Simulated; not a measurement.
# AlFe: which structure is lowest, part 4 of 4

Aim: relax 2 candidate structures of AlFe by the same steps and rank them by energy.

DFT PBE, scalar-relativistic, plane waves, PAW. Earlier steps stand in the parts before.

### Step 8. Full relaxation (candidate B)

Contents of input.yaml:

```yaml
crystal:
  lattice:
    - [2.6871430724, 0.0, 0.0]
    - [-1.3435715362, 2.3271341643, 0.0]
    - [0.0, 0.0, 4.0292593447]
  atoms:
    - { symbol: Al, position: [0.6666666667, 0.3333333333, 0.0] }
    - { symbol: Fe, position: [0.0, 0.0, 0.5], spin: 2.21 }
basis:
  ecutwfc: 420
kpoints:
  mp_grid: { grid: [24, 24, 14] }
hamiltonian:
  xc: pbe
scf:
  occupations: { method: gaussian, width: 0.1 }
output:
  forces: true
  stress: true
  eigenvalues: true
  populations: true
magnetization:
  spin_polarized: true
relax:
  adjacent_minimum: "off"
  f_tol: 0.01
  max_steps: 80
  cell: { stress_tol: 0.05 }
```

Launch:

```
> dft run input.yaml --threads 1 --pin off --max-ram 2560MiB --backend cpu --events-out ev --progress --plain --runs-dir out
```

The log of the run:

```text
Warning: RAYON_NUM_THREADS=1 ignored (pool sized by the plan → 1); use --threads N
Engine: dft, x86_64-unknown-linux-gnu
Pseudopotentials: kind: paw
Pseudopotential: Al, paw, valence charge 3, recommended cutoff 420 eV (normal), Al.paw
Pseudopotential: Fe, paw, valence charge 16, recommended cutoff 420 eV (normal), Fe.paw
Functional definition: PBE
  parameter kappa = 0.804
  parameter beta = 0.06672455060314922
  exchange = pbe_x(kappa = kappa, mu = beta*pi^2/3)
  correlation = pbe_c(beta = beta)
Crystal: 2 atoms, lattice volume = 25.196 Å³
Basis set: ecut = 420 eV, 499 PW (Γ), exchange–correlation on 36×36×54 points (8 copies of the dense FFT grid, shifted against one another)
Bands: 15, of which v1, the nominal top of the filled ones, is band 10 counted from 1 (9 counted from 0)
Symmetry: 12 space group operations
Space group: P-6m2 (ITA 187), of the structure as read, at distance tolerance 2.9e-5 Å
Magnetic group: BNS 187.209 (UNI 1439), of the structure as read, at distance tolerance 2.9e-5 Å
k-points: 488 of 8064 (time reversal used)
Non-local potential: Al, projectors of the file, l = 0: 2, l = 1: 2, l = 2: 1
Non-local potential: Fe, projectors of the file, l = 0: 3, l = 1: 2, l = 2: 3, l = 3: 1
PAW form: soft (Blöchl's): semilocal exchange-correlation on the pseudo side does not see the compensation charge
PAW one-centre angular grid: Al, 110 points (default); XC on 64 Gauss nodes
PAW one-centre angular grid: Fe, 590 points (default); XC on 64 Gauss nodes
Initial density: superposition of atomic densities (chi_scale 0.1, normalization cell)
Starting moments: Σ|m| = 2.21 μB on 1 of 2 sites
Initial wavefunctions: pseudopotential atomic-orbital guess
Functional: x = pbe(κ = 0.804, μ = 0.2195149727645171), c = pbe(β = 0.06672455060314922)
SCF iter   1: F=—  HF=-5018.241238 eV  |F-HF|=—  |Δ(HF+E_count)|=         —  Δρ=5.31e-2 (↑3.57e-2 ↓5.31e-2)  dr2=1.29e0  dr2_m=4.41e-2  M=2.005 μB ∫|m|=2.192 μB  β_m=0.30  ethr=3.10e-3  ⟨swp⟩=4.2  Hψ=66517  notcnv=0
Mixer restart at iter 1: flushing history
preconditioner: auto → none  [metal: Δε(μ)=0.001 eV  Ē_g=8.633 eV  σ=0.100 eV  W_gap=0.01  n_scr=2 (ndim 8)  ℏωp=24.5 eV  f_vac=0.000  D(μ)=1.55/eV (n_scr^D=22)  sad-step TF]
SCF iter   2: F=—  HF=-5017.787195 eV  |F-HF|=—  |Δ(HF+E_count)|=   4.54e-1  Δρ=2.29e-2 (↑1.45e-2 ↓2.29e-2)  dr2=2.17e-1  dr2_m=4.77e-2  M=2.017 μB ∫|m|=2.230 μB  β_m=0.35  ethr=3.10e-3  ⟨swp⟩=2.6  Hψ=30246  notcnv=0  defer=844
SCF iter   3: F=—  HF=-5018.017848 eV  |F-HF|=—  |Δ(HF+E_count)|=         —  Δρ=1.35e-2 (↑1.35e-2 ↓1.35e-2)  dr2=6.88e-2  dr2_m=3.00e-2  M=2.015 μB ∫|m|=2.257 μB  β_m=0.35  ethr=1.14e-3  ⟨swp⟩=2.1  Hψ=19532  notcnv=0  defer=844
Mixer restart at iter 3: flushing history
SCF iter   4: F=—  HF=-5018.191605 eV  |F-HF|=—  |Δ(HF+E_count)|=   1.74e-1  Δρ=8.97e-3 (↑6.96e-3 ↓8.97e-3)  dr2=1.99e-2  dr2_m=1.03e-2  M=1.985 μB ∫|m|=2.243 μB  β_m=0.55  ethr=3.62e-4  ⟨swp⟩=2.1  Hψ=26204  notcnv=0  defer=836
SCF iter   5: F=—  HF=-5018.352221 eV  |F-HF|=—  |Δ(HF+E_count)|=   1.61e-1  Δρ=8.02e-3 (↑5.40e-3 ↓8.02e-3)  dr2=4.42e-2  dr2_m=1.29e-3  M=1.924 μB ∫|m|=2.213 μB  β_m=0.49  ethr=1.05e-4  ⟨swp⟩=2.1  Hψ=25775  notcnv=0  defer=833
SCF iter   6: F=—  HF=-5018.367494 eV  |F-HF|=—  |Δ(HF+E_count)|=   1.53e-2  Δρ=3.95e-3 (↑1.87e-3 ↓3.95e-3)  dr2=2.94e-3  dr2_m=1.61e-3  M=1.916 μB ∫|m|=2.208 μB  β_m=0.74  ethr=1.05e-4  ⟨swp⟩=2.2  Hψ=25116  notcnv=0  defer=832
SCF iter   7: F=—  HF=-5018.381501 eV  |F-HF|=—  |Δ(HF+E_count)|=   1.40e-2  Δρ=2.20e-3 (↑1.43e-3 ↓2.20e-3)  dr2=2.20e-3  dr2_m=6.93e-5  M=1.896 μB ∫|m|=2.195 μB  β_m=0.68  ethr=1.55e-5  ⟨swp⟩=1.7  Hψ=21546  notcnv=0  defer=821
SCF iter   8: F=—  HF=-5018.381831 eV  |F-HF|=—  |Δ(HF+E_count)|=   3.30e-4  Δρ=5.56e-4 (↑5.56e-4 ↓1.73e-4)  dr2=3.13e-5  dr2_m=2.89e-5  M=1.889 μB ∫|m|=2.188 μB  β_m=0.84  ethr=1.16e-5  ⟨swp⟩=2.5  Hψ=23335  notcnv=0  defer=829
SCF iter   9: F=—  HF=-5018.381803 eV  |F-HF|=—  |Δ(HF+E_count)|=   2.84e-5  Δρ=1.75e-4 (↑1.75e-4 ↓1.21e-4)  dr2=1.69e-5  dr2_m=2.23e-7  M=1.888 μB ∫|m|=2.187 μB  β_m=0.88  ethr=1.65e-7  ⟨swp⟩=1.6  Hψ=19051  notcnv=0  defer=830
SCF iter  10: F=—  HF=-5018.381801 eV  |F-HF|=—  |Δ(HF+E_count)|=   1.71e-6  Δρ=8.61e-6 (↑8.61e-6 ↓6.59e-6)  dr2=2.06e-9  dr2_m=1.24e-8  M=1.888 μB ∫|m|=2.187 μB  β_m=0.89  ethr=8.89e-8  ⟨swp⟩=2.2  Hψ=18785  notcnv=0  defer=829
SCF iter  11: F=-5018.381801 eV  HF=-5018.381801 eV  |F-HF|=8.73e-11  |Δ(HF+E_count)|=  1.35e-10  Δρ=1.10e-6 (↑8.14e-7 ↓1.10e-6)  dr2=2.82e-10  dr2_m=7.02e-11  M=1.888 μB ∫|m|=2.187 μB  ethr=1.08e-11  ⟨swp⟩=5.0  Hψ=56818  notcnv=0
SCF 1 converged in 11 iterations: F = -5018.381801 eV  dr2 = 2.82e-10
relax step   1: F+E_penalty+E_count = -5018.38180106 eV  Δ(F+E_penalty+E_count) = +0.000e0 eV  max|allowed force component| = 3.932e-17 eV/Å  Δτ_max = 0.0000 Å  P = +3.030 GPa  Ω = 25.196 Å³  (11 SCF iters, dr2 threshold 1.00e-7 eV, accepted)
Crystal: 2 atoms, lattice volume = 25.552 Å³
Initial density: handed on by an earlier stage of this run
Starting moments: Σ|m| = 2.21 μB on 1 of 2 sites; this step starts from the density that it was given
Initial wavefunctions: those handed on with the density
iter 1 solved again at ethr=1.21e-5 eV; its pass at ethr=3.10e-3 eV (dr2=2.29e-3 eV) is discarded
SCF iter   1: F=—  HF=-5018.386615 eV  |F-HF|=—  |Δ(HF+E_count)|=         —  Δρ=3.53e-3 (↑3.53e-3 ↓5.99e-4)  dr2=2.31e-3  dr2_m=8.18e-4  M=1.907 μB ∫|m|=2.214 μB  β_m=0.65  ethr=1.21e-5  ⟨swp⟩=1.1  Hψ=88355  notcnv=0
preconditioner: auto → none  [metal: Δε(μ)=0.004 eV  Ē_g=8.619 eV  σ=0.100 eV  W_gap=0.03  n_scr=2 (ndim 8)  ℏωp=24.4 eV  f_vac=0.000  D(μ)=1.36/eV (n_scr^D=8)]
SCF iter   2: F=—  HF=-5018.386221 eV  |F-HF|=—  |Δ(HF+E_count)|=   3.95e-4  Δρ=2.77e-3 (↑2.77e-3 ↓1.91e-3)  dr2=4.15e-3  dr2_m=4.56e-5  M=1.898 μB ∫|m|=2.204 μB  β_m=0.32  ethr=1.21e-5  ⟨swp⟩=2.0  Hψ=28992  notcnv=0
SCF iter   3: F=—  HF=-5018.385632 eV  |F-HF|=—  |Δ(HF+E_count)|=   5.89e-4  Δρ=7.93e-4 (↑6.80e-4 ↓7.93e-4)  dr2=2.28e-5  dr2_m=1.22e-4  M=1.904 μB ∫|m|=2.211 μB  β_m=0.62  ethr=1.21e-5  ⟨swp⟩=2.7  Hψ=25013  notcnv=0
SCF iter   4: F=—  HF=-5018.385944 eV  |F-HF|=—  |Δ(HF+E_count)|=   3.12e-4  Δρ=2.54e-4 (↑1.94e-4 ↓2.54e-4)  dr2=4.08e-6  dr2_m=1.10e-5  M=1.910 μB ∫|m|=2.217 μB  β_m=0.81  ethr=1.20e-7  ⟨swp⟩=2.0  Hψ=25875  notcnv=0
SCF iter   5: F=—  HF=-5018.385977 eV  |F-HF|=—  |Δ(HF+E_count)|=   3.31e-5  Δρ=5.26e-5 (↑5.26e-5 ↓4.70e-5)  dr2=9.22e-8  dr2_m=5.23e-7  M=1.912 μB ∫|m|=2.220 μB  β_m=0.86  ethr=2.15e-8  ⟨swp⟩=2.4  Hψ=24196  notcnv=0
SCF iter   6: F=—  HF=-5018.385977 eV  |F-HF|=—  |Δ(HF+E_count)|=   2.84e-7  Δρ=2.01e-5 (↑2.01e-5 ↓1.42e-5)  dr2=2.62e-7  dr2_m=6.74e-9  M=1.913 μB ∫|m|=2.220 μB  β_m=0.91  ethr=4.85e-10  ⟨swp⟩=2.4  Hψ=25455  notcnv=0
SCF iter   7: F=—  HF=-5018.385978 eV  |F-HF|=—  |Δ(HF+E_count)|=   1.25e-7  Δρ=7.95e-6 (↑7.95e-6 ↓4.68e-6)  dr2=2.57e-8  dr2_m=8.87e-10  M=1.913 μB ∫|m|=2.220 μB  β_m=0.79  ethr=4.85e-10  ⟨swp⟩=2.4  Hψ=22247  notcnv=0
SCF iter   8: F=-5018.385978 eV  HF=-5018.385978 eV  |F-HF|=2.66e-8  |Δ(HF+E_count)|=   5.51e-9  Δρ=6.21e-6 (↑3.67e-6 ↓6.21e-6)  dr2=2.89e-8  dr2_m=4.83e-10  M=1.912 μB ∫|m|=2.220 μB  ethr=1.36e-10  ⟨swp⟩=1.9  Hψ=45031  notcnv=0
SCF 2 converged in 8 iterations: F = -5018.385978 eV  dr2 = 2.89e-8
relax step   2: F+E_penalty+E_count = -5018.38597759 eV  Δ(F+E_penalty+E_count) = -4.177e-3 eV  max|allowed force component| = 2.082e-17 eV/Å  Δτ_max = 0.0000 Å  P = +1.000 GPa  Ω = 25.552 Å³  energy of the carried Pulay correction = -1.682e-4 eV  (8 SCF iters, dr2 threshold 2.00e-7 eV, accepted)
Crystal: 2 atoms, lattice volume = 25.729 Å³
iter 1 solved again at ethr=3.07e-6 eV; its pass at ethr=3.10e-3 eV (dr2=5.84e-4 eV) is discarded
SCF iter   1: F=—  HF=-5018.386713 eV  |F-HF|=—  |Δ(HF+E_count)|=         —  Δρ=2.11e-3 (↑2.11e-3 ↓5.55e-4)  dr2=6.03e-4  dr2_m=3.75e-4  M=1.926 μB ∫|m|=2.237 μB  β_m=0.65  ethr=3.07e-6  ⟨swp⟩=2.0  Hψ=87541  notcnv=0
preconditioner: auto → none  [metal: Δε(μ)=0.002 eV  Ē_g=8.575 eV  σ=0.100 eV  W_gap=0.01  n_scr=2 (ndim 8)  ℏωp=24.3 eV  f_vac=0.000  D(μ)=1.38/eV (n_scr^D=22)]
SCF iter   2: F=—  HF=-5018.386588 eV  |F-HF|=—  |Δ(HF+E_count)|=   1.24e-4  Δρ=1.28e-3 (↑1.28e-3 ↓1.12e-3)  dr2=1.11e-3  dr2_m=2.59e-6  M=1.922 μB ∫|m|=2.233 μB  β_m=0.34  ethr=3.07e-6  ⟨swp⟩=2.0  Hψ=25238  notcnv=0
SCF iter   3: F=—  HF=-5018.386467 eV  |F-HF|=—  |Δ(HF+E_count)|=   1.21e-4  Δρ=5.92e-4 (↑5.49e-4 ↓5.92e-4)  dr2=7.60e-6  dr2_m=7.44e-5  M=1.926 μB ∫|m|=2.237 μB  β_m=0.35  ethr=3.07e-6  ⟨swp⟩=2.6  Hψ=23451  notcnv=0
SCF iter   4: F=—  HF=-5018.386540 eV  |F-HF|=—  |Δ(HF+E_count)|=   7.35e-5  Δρ=3.14e-4 (↑2.72e-4 ↓3.14e-4)  dr2=1.67e-6  dr2_m=2.00e-5  M=1.928 μB ∫|m|=2.239 μB  β_m=0.61  ethr=4.00e-8  ⟨swp⟩=2.0  Hψ=22653  notcnv=0
SCF iter   5: F=—  HF=-5018.386578 eV  |F-HF|=—  |Δ(HF+E_count)|=   3.72e-5  Δρ=7.02e-5 (↑2.66e-5 ↓7.02e-5)  dr2=7.42e-7  dr2_m=5.25e-7  M=1.931 μB ∫|m|=2.242 μB  β_m=0.74  ethr=8.78e-9  ⟨swp⟩=2.2  Hψ=24420  notcnv=0
SCF iter   6: F=—  HF=-5018.386579 eV  |F-HF|=—  |Δ(HF+E_count)|=   1.74e-6  Δρ=9.58e-6 (↑7.91e-6 ↓9.58e-6)  dr2=8.56e-8  dr2_m=2.39e-9  M=1.932 μB ∫|m|=2.243 μB  β_m=0.72  ethr=3.90e-9  ⟨swp⟩=2.0  Hψ=23588  notcnv=0
SCF iter   7: F=-5018.386579 eV  HF=-5018.386579 eV  |F-HF|=1.22e-7  |Δ(HF+E_count)|=   5.31e-8  Δρ=1.49e-5 (↑9.87e-6 ↓1.49e-5)  dr2=1.35e-7  dr2_m=2.48e-9  M=1.931 μB ∫|m|=2.243 μB  ethr=4.50e-10  ⟨swp⟩=2.1  Hψ=45231  notcnv=0
SCF 3 converged in 7 iterations: F = -5018.386579 eV  dr2 = 1.35e-7
relax step   3: F+E_penalty+E_count = -5018.38657925 eV  Δ(F+E_penalty+E_count) = -6.017e-4 eV  max|allowed force component| = 6.476e-17 eV/Å  Δτ_max = 0.0000 Å  P = +0.058 GPa  Ω = 25.729 Å³  energy of the carried Pulay correction = -2.502e-4 eV  (7 SCF iters, dr2 threshold 2.00e-7 eV, accepted)
[... 11 lines left out ...]
relax step   4: F+E_penalty+E_count = -5018.38658268 eV  Δ(F+E_penalty+E_count) = -3.429e-6 eV  max|allowed force component| = 6.245e-17 eV/Å  Δτ_max = 0.0000 Å  P = -0.004 GPa  Ω = 25.740 Å³  energy of the carried Pulay correction = -2.555e-4 eV  (6 SCF iters, dr2 threshold 6.76e-8 eV, accepted)
Basis set: ecut = 420 eV, 523 PW (Γ), exchange–correlation on 40×40×60 points (8 copies of the dense FFT grid, shifted against one another)
Initial wavefunctions: pseudopotential atomic-orbital guess (no wavefunctions were taken with the density)
iter 1 solved again at ethr=2.03e-8 eV; its pass at ethr=3.10e-3 eV (dr2=3.86e-6 eV) is discarded
SCF iter   1: F=—  HF=-5018.386402 eV  |F-HF|=—  |Δ(HF+E_count)|=         —  Δρ=5.05e-4 (↑5.05e-4 ↓3.27e-4)  dr2=3.79e-6  dr2_m=2.11e-6  M=1.934 μB ∫|m|=2.245 μB  β_m=0.65  ethr=2.03e-8  ⟨swp⟩=3.0  Hψ=110482  notcnv=0
preconditioner: auto → none  [metal: Δε(μ)=0.003 eV  Ē_g=8.571 eV  σ=0.100 eV  W_gap=0.02  n_scr=2 (ndim 8)  ℏωp=24.3 eV  f_vac=0.000  D(μ)=1.38/eV (n_scr^D=22)]
SCF iter   2: F=—  HF=-5018.386805 eV  |F-HF|=—  |Δ(HF+E_count)|=   4.02e-4  Δρ=1.78e-4 (↑1.78e-4 ↓1.14e-4)  dr2=5.53e-7  dr2_m=2.71e-7  M=1.934 μB ∫|m|=2.245 μB  β_m=0.63  ethr=2.00e-8  ⟨swp⟩=1.0  Hψ=14640  notcnv=0
SCF iter   3: F=—  HF=-5018.386861 eV  |F-HF|=—  |Δ(HF+E_count)|=   5.60e-5  Δρ=4.45e-5 (↑4.45e-5 ↓1.51e-5)  dr2=5.25e-7  dr2_m=6.01e-8  M=1.934 μB ∫|m|=2.245 μB  β_m=0.46  ethr=2.91e-9  ⟨swp⟩=2.0  Hψ=22728  notcnv=0
SCF iter   4: F=—  HF=-5018.386861 eV  |F-HF|=—  |Δ(HF+E_count)|=   1.95e-7  Δρ=3.78e-6 (↑3.44e-6 ↓3.78e-6)  dr2=6.13e-10  dr2_m=2.30e-9  M=1.934 μB ∫|m|=2.245 μB  β_m=0.73  ethr=2.76e-9  ⟨swp⟩=2.3  Hψ=20461  notcnv=0
SCF iter   5: F=—  HF=-5018.386861 eV  |F-HF|=—  |Δ(HF+E_count)|=   1.44e-8  Δρ=2.17e-6 (↑9.88e-7 ↓2.17e-6)  dr2=4.27e-10  dr2_m=5.53e-10  M=1.934 μB ∫|m|=2.245 μB  β_m=0.87  ethr=3.23e-12  ⟨swp⟩=2.1  Hψ=23588  notcnv=0
SCF iter   6: F=—  HF=-5018.386860 eV  |F-HF|=—  |Δ(HF+E_count)|=   6.25e-7  Δρ=7.93e-7 (↑7.93e-7 ↓3.34e-7)  dr2=1.61e-10  dr2_m=3.25e-11  M=1.934 μB ∫|m|=2.245 μB  β_m=0.90  ethr=2.25e-12  ⟨swp⟩=2.0  Hψ=24108  notcnv=0
SCF iter   7: F=—  HF=-5018.386860 eV  |F-HF|=—  |Δ(HF+E_count)|=  3.64e-11  Δρ=2.18e-7 (↑1.33e-7 ↓2.18e-7)  dr2=4.18e-11  dr2_m=7.71e-13  M=1.934 μB ∫|m|=2.245 μB  β_m=0.85  ethr=1.00e-12  ⟨swp⟩=2.4  Hψ=20000  notcnv=0
SCF iter   8: F=—  HF=-5018.386860 eV  |F-HF|=—  |Δ(HF+E_count)|=  3.37e-11  Δρ=5.90e-8 (↑5.90e-8 ↓5.68e-8)  dr2=2.21e-12  dr2_m=1.40e-13  M=1.934 μB ∫|m|=2.245 μB  β_m=0.75  ethr=1.00e-12  ⟨swp⟩=1.9  Hψ=17366  notcnv=0
SCF iter   9: F=-5018.386860 eV  HF=-5018.386860 eV  |F-HF|=2.73e-12  |Δ(HF+E_count)|=  2.73e-12  Δρ=4.19e-8 (↑2.38e-8 ↓4.19e-8)  dr2=1.04e-12  dr2_m=8.40e-14  M=1.934 μB ∫|m|=2.245 μB  ethr=1.00e-12  ⟨swp⟩=3.3  Hψ=52789  notcnv=0
SCF 5 converged in 9 iterations: F = -5018.386860 eV  dr2 = 1.04e-12
relax step   5: F+E_penalty+E_count = -5018.38686038 eV  Δ(F+E_penalty+E_count) = -2.777e-4 eV  max|allowed force component| = 6.245e-17 eV/Å  Δτ_max = 0.0000 Å  P = +0.016 GPa  Ω = 25.740 Å³  stress off target by 3.07e-2 GPa  SCF on the basis re-selected at this cell (its energy is not comparable with the rows above)  (9 SCF iters)
basis re-selected at this cell: Δ(F+E_penalty+E_count) = -2.777e-4 eV, ΔP = +0.019 GPa vs the last step (what re-selecting the basis moved, of the pressure what is left beyond the Pulay correction that the steps carried, after the strain that the cell walked since its last selection, with what the two solves' SCF thresholds leave and, on support functions, any second-order correction that the steps lacked; it is no measure of the basis error at this ecutwfc). The dense FFT grid was sized anew with the basis: this SCF ran on 20×20×30 points, the steps before it on 18×18×27, so part of this shift can come from that change (see relax.cell in the input reference). This SCF's stress stands 3.07e-2 GPa from its target on what of the cell is left free (relax.cell.stress_tol is 5.00e-2 GPa) and its largest allowed force component is 6.25e-17 eV/Å (relax.f_tol is 1.00e-2 eV/Å): within both
SCF converged after 9 iterations
Magnetization: 1.9338 μB (10.4669 up, 8.5331 down)
Absolute magnetization: 2.2450 μB (∫|ρ↑−ρ↓|, with the PAW one-centre terms)
Spin contamination: 0.0709 ħ² per cell (⟨S²⟩ above its minimum at these occupations)
Per-site moments (μB) at R_I (Å): [(-0.06197332031656023, 1.0567160313720612), (2.070145308631181, 1.0567160313720612)]
Free energy (F): -5018.386860 eV
Harris-Foulkes:  -5018.386860 eV  (|F-HF|=2.73e-12)
Internal energy: -5018.379955 eV  (E = F + TS)
E sigma→0 (E₀):  -5018.383408 eV
Entropy (-TS):   -0.006906 eV (-3.453 meV/atom)
Fermi energy:    13.237967 eV
--- Per-component energies (eV) ---
  E_band       = -271.934095
  E_kinetic    = 375.373642
  E_local      = -3010.010069  (includes V_loc(G=0)·N_el)
  E_nonlocal   = 229.209816
  E_hartree    = 1309.162392
  E_xc         = -158.363175
  E_vxc        = -181.692785  (∫ρ·V_xc dr)
  E_paw        = -1834.141305  (= ΣΔE_a)
  E_vpaw       = -303.140354  (= ΣTr[D̂ρ^β])
  E_aug_tail   = 0.000800  (compensation charges beyond the density's cutoff)
  E_ewald      = -1929.612055
  E_smearing   = -0.006906  (= −TS)
  E_closure    = 0.000000  (closes the sum)
  Σ components = -5018.386860   (vs F -5018.386860, Δ=0.00e0)
--- Forces (eV/Å), atoms counted from 1 ---
  atom   1  Al     0.00000000     0.00000000     0.00000000
  atom   2  Fe     0.00000000    -0.00000000    -0.00000000
  max |Σ_I F_I| component: 7.86e-17 eV/Å
--- Stress (GPa, compression-positive) ---
        0.007950       0.000000       0.000000
        0.000000       0.007950       0.000000
        0.000000       0.000000       0.030705
  P = ⅓ Tr σ = 0.0155 GPa (0.155 kbar)
--- Band table (eV; the first three rows and the last of 976) ---
  k-point 0 ↑: bands = ["-74.7660", "-40.8365", "-40.7281", "-40.7281", "2.5906", "9.3496", "11.1644", "11.1935", "11.1935", "11.7997", "11.7997", "15.6887", "26.6844", "26.6844", "28.5242"]
  k-point 1 ↑: bands = ["-74.7660", "-40.8366", "-40.7281", "-40.7281", "2.6358", "9.2172", "11.0647", "11.1938", "11.1938", "11.7971", "11.7971", "15.9893", "26.7274", "26.7274", "28.5239"]
  k-point 2 ↑: bands = ["-74.7660", "-40.8367", "-40.7281", "-40.7281", "2.7697", "8.8222", "10.8854", "11.1947", "11.1947", "11.7898", "11.7898", "16.7679", "26.8503", "26.8503", "28.5255"]
  k-point 487 ↓: bands = ["-72.3645", "-38.6305", "-38.4428", "-38.4413", "10.3384", "10.7946", "11.4225", "11.8218", "12.1191", "12.8379", "15.8096", "17.4494", "17.7574", "17.8711", "18.4975"]
--- Relaxed structure (4 steps of the walk, 4 accepted, 1 SCFs on fresh bases) ---
  F+E_penalty+E_count = -5018.38686038 eV   max|allowed force component| = 6.245e-17 eV/Å   (the final SCF, on the basis selected at the relaxed cell)
  cell:  # Å, volume = 25.7403 Å³
    - [2.7053807128166314, -2.353734832950244e-34, -1.1768674164751222e-33]
    - [-1.3526903564083157, 2.342928424207656, 6.307554325198669e-19]
    - [-1.7646637739582433e-33, 1.0921060159264481e-18, 4.060933659906315]
  atoms:
    - { symbol: Al, position: [0.6666666666666665, 0.33333333333333326, -1.3240768367662246e-34] }
    - { symbol: Fe, position: [-3.7007434155248937e-17, 1.2037062152420224e-33, 0.4999999999999999] }
--- Löwdin populations: 2 sites ---
  site symbol       q [e]    m [muB]
     0     Al      3.2869    -0.1371
     1     Fe     15.5330     2.1050
  spilling = 0.009480 (of n_electrons = 19.000000)
```

Wall time 1.8 min (1 thread of Intel Xeon 6975P-C (Granite Rapids), shared host); peak memory 0.72 GiB.

Relaxation path:

```
step  energy from step 1 (eV/cell)  largest force component (eV/Å)  pressure (GPa)  volume (Å³)
   1                        0.0000                          0.0000            3.03        25.20
   2                       -0.0042                          0.0000            1.00        25.55
   3                       -0.0048                          0.0000            0.06        25.73
   4                       -0.0048                          0.0000            0.00        25.74
   5                       -0.0051                          0.0000            0.02        25.74
```

Step 1 is the start. Step 5 repeats the geometry before it on a plane-wave basis chosen anew for that cell, so its energy need not be comparable with the rows above.

|  | before | after | change |
| --- | --- | --- | --- |
| a (Å) | 2.687 | 2.705 | +0.7 % |
| b (Å) | 2.687 | 2.705 | +0.7 % |
| c (Å) | 4.029 | 4.061 | +0.8 % |
| volume (Å³/atom) | 12.60 | 12.87 | +2.2 % |
| shortest distance (Å) | 2.543 | 2.562 | +0.7 % |
| space group (0.01 Å) | P-6m2 | P-6m2 | same |

Forces and stress were held to the start's 12 operations: a distortion of lower symmetry was not tested.

Site by site:

| atom | moment in the atom's sphere (μB) | Löwdin electrons |
| --- | --- | --- |
| Al1 | -0.06 | 3.29 |
| Fe2 | 2.07 | 15.53 |

The Löwdin counts miss 0.18 of the 19 electrons, which the atomic orbitals do not span, so they are no charges.

### Step 9. Ranking

The summary covers parts 1 to 4. Changes of volume or cell count from the first structure of part 1.

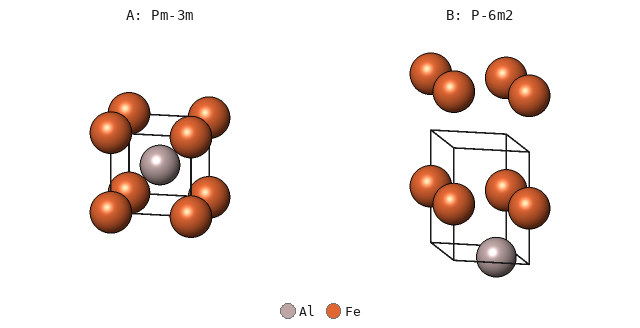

The relaxed structures, one cell each, at one scale.

Formation energies count from the elements, computed with the same settings in runs not shown here.

| candidate | start | space group at the end | atoms | volume (Å³/atom) | energy above the lowest (meV/atom) | gap on the mesh (eV) | formation energy (eV/atom) | largest moment (μB) |
| --- | --- | --- | --- | --- | --- | --- | --- | --- |
| A | CuAu (L1_0) type (P4/mmm, No. 123) | Pm-3m | 2 | 11.88 | 0.0 | 0.00 | -0.316 | 0.74 |
| B | LiPd type (P-6m2, No. 187) | P-6m2 | 2 | 12.87 | 119.1 | 0.00 | -0.197 | 2.07 |

In words: The lowest is A, in Pm-3m; B follows 119 meV/atom higher. Other structures, not tried here, may lie lower. Candidate A ended in another space group than at the start: P4/mmm to Pm-3m. With -0.32 eV/atom the lowest lies under the elements, which doesn't yet make it stable against other compounds of them.
